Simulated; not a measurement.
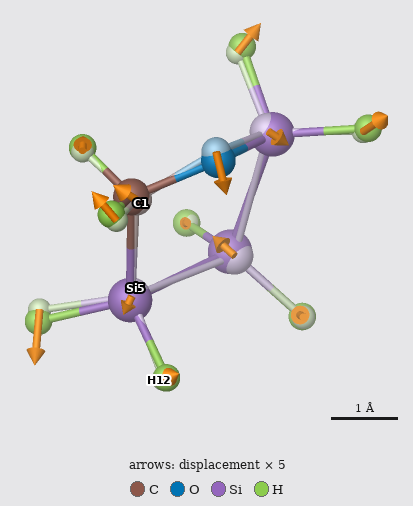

A relaxation of CH$_{8}$OSi$_{3}$ (coarse preliminary run). The starting structure is drawn faded, the final one solid; orange arrows show the displacements, 5 times their true length. The two geometries are superimposed by the best rigid fit.

Style: ball-and-stick. Shown from a free direction.

The start comes from a force field.

These are results of an electronic-structure code, RKS PBE-D4/def2-SVP, not measurements. Settings: force threshold 0.03 eV/Å; at most 200 steps.

What did the optimiser do to the structure, and how much energy did it gain?

After 5 geometry steps the energy has fallen by 49.2 kJ/mol. Largest force component: 2.5 eV/Å at the start, 0.026 eV/Å at the end. The atom that moves furthest after the best rigid fit is an H atom (0.18 Å). By element the largest moves are H 0.18 Å, O 0.14 Å, Si 0.10 Å, C 0.10 Å. Near-neighbour distances that change, for instance: C–Si 1.827 → 1.942 Å, H–Si 1.415 → 1.511 Å, H–Si 1.557 → 1.505 Å, H–Si 1.456 → 1.500 Å. Bond angles that change, for instance: Si–Si–H 107.3° → 117.2°, O–C–Si 120.0° → 110.4°, C–O–Si 115.0° → 120.1°.

The run behind this (13 atoms in its input) needed 9.5 s of wall time on 4 threads of Intel Xeon Platinum 8375C. Launch command: `dft run in.yaml --threads 4 --pin off --events-out ev --progress --plain --max-ram 10444MiB`. The host was shared with other jobs. The program was a development build.
